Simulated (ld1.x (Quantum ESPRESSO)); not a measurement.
# Pseudopotential generation for zirconium: PAW, LDA (PW92)

Do these settings give a usable potential? It is generated, then checked for transferability, scattering, ghosts and hardness.

Method: ld1.x (Quantum ESPRESSO) 7.5, LDA (PW92), scalar-relativistic.

## 1. Settings

The settings as typed:

- element: zirconium (Zr, Z = 40)
- type: PAW
- frozen core: [Ar] 3d10 4s2
- valence charge: 10
- reference configuration: 4p6 4d2 5s2 5p0
- partial waves: 5s (bound): rcut 3.05, rcutus 3.80 bohr; 5s channel at 0.95 Ry: rcut 3.05, rcutus 3.80 bohr; 4p (bound): rcut 1.80, rcutus 2.00 bohr; 5p (bound, empty): rcut 1.80, rcutus 2.00 bohr; 4d (bound): rcut 1.55, rcutus 2.00 bohr; 4d channel at 0.25 Ry: rcut 1.55, rcutus 2.00 bohr
- local potential: all-electron potential smoothed inside 2.10 bohr (lloc = -1)
- core correction: not asked for
- augmentation charge: PSQ, inside the norm-conserving radii

An earlier all-electron run gives the scale for the radii.

All-electron outer shells of the reference configuration (LDA (PW92), scalar-relativistic, ld1.x):

```
shell  level (eV)  outermost node (bohr)  outermost maximum (bohr)
   3d     -174.94                      –                      0.35
   4s      -54.52                   0.55                      1.08
   4p      -32.51                   0.56                      1.17
   5s       -4.59                   1.47                      3.11
   4d       -3.73                   0.58                      1.61
   5p       -1.55                   1.70                      4.15
```

## 2. Generation

Contents of Zr.in:

```
 &input
   title='Zr', zed=40., rel=1, dft='PW', iswitch=3,
   config='[Kr] 4d2 5s2 5p0',
   nld=3, rlderiv=4.10, eminld=-4.0, emaxld=5.0, deld=0.02
 /
 &inputp
   pseudotype=3, lpaw=.true., tm=.true., lloc=-1, rcloc=2.10,
   nlcc=.false.,
   which_augfun='PSQ', rmatch_augfun_nc=.true.,
   file_pseudopw='Zr.UPF', file_wfcaegen='ae.wfc', file_wfcncgen='nc.wfc', file_beta='beta', file_chi='chi', file_wfcusgen='us.wfc'
 /
6
5S  1  0   2.00   0.00  3.05  3.80  0.0
5S  1  0   0.00   0.95  3.05  3.80  0.0
4P  2  1   6.00   0.00  1.80  2.00  0.0
5P  3  1   0.00   0.00  1.80  2.00  0.0
4D  3  2   2.00   0.00  1.55  2.00  0.0
4D  3  2   0.00   0.25  1.55  2.00  0.0
 &test
   configts(1)='4p6 4d2 5s2 5p0'
 /
```

Command:

```sh
ld1.x < Zr.in > Zr.out
```

Output in Zr.out (without the banner and most projector matrices):

```text
     Program LD1 v.7.5
     --------------------------- All-electron run ----------------------------

     Zr
     scalar relativistic calculation

     atomic number is 40.00
     dft =PW   lsd =0 sic =0 latt =0  beta=0.20 tr2=1.0E-14
     Exchange-correlation= PW
                           (   1   4   0   0   0   0   0)
     mesh =1225 r(mesh) = 100.59681 a.u. xmin = -7.00 dx = 0.01250
     1 Ry =  13.60569312 eV, c = 137.03599908

     n l     nl                  e(Ry)          e(Ha)          e(eV)
     1 0     1S 1( 2.00)     -1308.2102      -654.1051    -17799.1068
     2 0     2S 1( 2.00)      -181.3056       -90.6528     -2466.7888
     2 1     2P 1( 6.00)      -161.8104       -80.9052     -2201.5425
     3 0     3S 1( 2.00)       -29.6663       -14.8332      -403.6310
     3 1     3P 1( 6.00)       -23.3162       -11.6581      -317.2332
     4 0     4S 1( 2.00)        -4.0070        -2.0035       -54.5181
     4 1     4P 1( 6.00)        -2.3891        -1.1945       -32.5053
     3 2     3D 1(10.00)       -12.8578        -6.4289      -174.9399
     4 2     4D 1( 2.00)        -0.2745        -0.1373        -3.7348
     5 0     5S 1( 2.00)        -0.3373        -0.1686        -4.5890
     5 1     5P 1( 0.00)        -0.1137        -0.0568        -1.5468

     final scf error:  5.0E-15 reached in  39 iterations

     Etot =   -7189.194867 Ry,   -3594.597433 Ha,  -97813.979155 eV

     Ekin =    7389.820771 Ry,    3694.910386 Ha,  100543.633645 eV
     Encl =  -17318.651260 Ry,   -8659.325630 Ha, -235632.254344 eV
     Eh   =    2959.453707 Ry,    1479.726853 Ha,   40265.418949 eV
     Exc  =    -219.818085 Ry,    -109.909042 Ha,   -2990.777405 eV

     normalization and overlap integrals

     s(1S/1S) =  1.000000  <r> =   0.0371  <r2> =    0.0019  r(max) =   0.0241
     s(2S/2S) =  1.000000  <r> =   0.1628  <r2> =    0.0312  r(max) =   0.1368
     s(2P/2P) =  1.000000  <r> =   0.1418  <r2> =    0.0246  r(max) =   0.1093
     s(3S/3S) =  1.000000  <r> =   0.4594  <r2> =    0.2420  r(max) =   0.4111
     s(3P/3P) =  1.000000  <r> =   0.4628  <r2> =    0.2497  r(max) =   0.4010
     s(4S/4S) =  1.000000  <r> =   1.2117  <r2> =    1.6672  r(max) =   1.0764
     s(4P/4P) =  1.000000  <r> =   1.3688  <r2> =    2.1547  r(max) =   1.1748
     s(3D/3D) =  1.000000  <r> =   0.4528  <r2> =    0.2482  r(max) =   0.3451
     s(4D/4D) =  1.000000  <r> =   2.2959  <r2> =    6.6010  r(max) =   1.6058
     s(5S/5S) =  1.000000  <r> =   3.6949  <r2> =   15.5984  r(max) =   3.1147
     s(5P/5P) =  1.000000  <r> =   5.0707  <r2> =   29.8276  r(max) =   4.1521

     ------------------------ End of All-electron run ------------------------

     --------------------- Generating PAW atomic setup --------------------

      Generating local potential from pseudized AE potential:
      Matching radius rcloc =   2.1000

      Local pseudo, rcloc= 2.088 Estimated cut-off energy=     5.69 Ry

      Computing core charge for PAW:

       r > 0.85 : true rho core
       r < 0.85 : rho core = a sin(br)/r    a=  14.88  b=   3.06

      Integrated core pseudo-charge :   6.75
      Wfc-us  5S rcutus= 3.804  Estimated cut-off energy=     3.28 Ry
      Wfc-us  5S rcutus= 3.804  Estimated cut-off energy=     6.87 Ry
      Wfc-us  4P rcutus= 1.986  Estimated cut-off energy=    21.20 Ry
      Wfc-us  5P rcutus= 1.986  Estimated cut-off energy=    37.97 Ry
      Wfc-us  4D rcutus= 1.986  Estimated cut-off energy=    28.63 Ry
      Wfc-us  4D rcutus= 1.986  Estimated cut-off energy=    30.21 Ry

     Required augmentation: PSQ   radius:    3.800000

     Q pseudized with Bessel functions
     Expected ecutrho=     214.4191 due to l1=  2   l2=  2

     Estimated PAW energy = -268.633891 Ryd

     The PAW screened D coefficients
     1.35885     1.14525     0.00000     0.00000     0.00000     0.00000
     1.14525     1.05344     0.00000     0.00000     0.00000     0.00000
     0.00000     0.00000    -0.39727     0.07427     0.00000     0.00000
     0.00000     0.00000     0.07427    -0.01387     0.00000     0.00000
     0.00000     0.00000     0.00000     0.00000    -0.26875    -0.20595
     0.00000     0.00000     0.00000     0.00000    -0.20595    -0.15548

     The PAW descreened D coefficients (US)
     0.30212    -2.29457     0.00000     0.00000     0.00000     0.00000
    -2.29457    -0.03708     0.00000     0.00000     0.00000     0.00000
     0.00000     0.00000     0.41717    -0.15031     0.00000     0.00000
     0.00000     0.00000    -0.15031    -0.30589     0.00000     0.00000
     0.00000     0.00000     0.00000     0.00000     3.20348     0.28675
     0.00000     0.00000     0.00000     0.00000     0.28675     0.26769

     ------------------- End of pseudopotential generation -------------------

     [... the all-electron block is printed once more ...]


     Computing logarithmic derivative in   4.07508
     Computing logarithmic derivative in   4.07508
     Computing the partial wave expansion
     R is outside the sphere for l=    0 j= 0.00
     R is outside the sphere for l=    0 j= 0.00
     R is outside the sphere for l=    1 j= 0.00
     R is outside the sphere for l=    1 j= 0.00
     R is outside the sphere for l=    2 j= 0.00
     R is outside the sphere for l=    2 j= 0.00

     ---------------------- Testing the pseudopotential ----------------------

     Zr
     scalar relativistic calculation

     atomic number is 40.00   valence charge is 10.00
     dft = SLA  PW   NOGX NOGC   lsd =0 sic =0 latt =0  beta=0.20 tr2=1.0E-14
     mesh =1225 r(mesh) = 100.59681 xmin = -7.00 dx = 0.01250

     n l     nl             e AE (Ry)        e PS (Ry)    De AE-PS (Ry)
     2 1     4P   1( 6.00)       -2.38909       -2.38909        0.00000
     3 2     4D   1( 2.00)       -0.27451       -0.27451        0.00000
     1 0     5S   1( 2.00)       -0.33729       -0.33729        0.00000
     3 1     5P   1( 0.00)       -0.11369       -0.11369       -0.00000

     eps = 2.2E-15  iter =  5

     Etot =   -7189.194867 Ry,   -3594.597433 Ha,  -97813.979155 eV
     Etotps =  -268.633892 Ry,    -134.316946 Ha,   -3654.950300 eV

     Ekin =     102.077682 Ry,      51.038841 Ha,    1388.837612 eV
     Encl =    -198.644705 Ry,     -99.322353 Ha,   -2702.698900 eV
     Ehrt =      47.751215 Ry,      23.875607 Ha,     649.688371 eV
     Ecxc =    -219.818083 Ry,    -109.909042 Ha,   -2990.777383 eV

     ---------------------- End of pseudopotential test ----------------------
```

It took 2.9 s on 1 thread of Neoverse-V1, shared host. This counts the later configuration tests of the new file too.

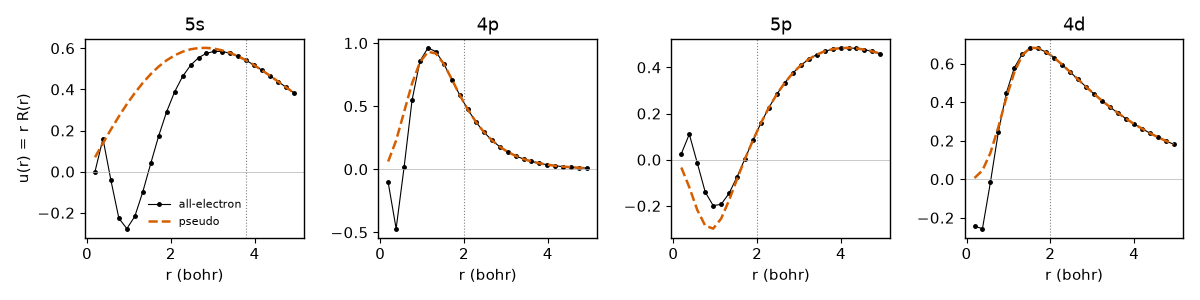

All-electron and pseudo partial waves (5s, 4p, 5p, 4d), with the matching radii dotted. The curves join 26 sampled radii, too few to resolve the innermost nodes.

[end of part 1 of 2]
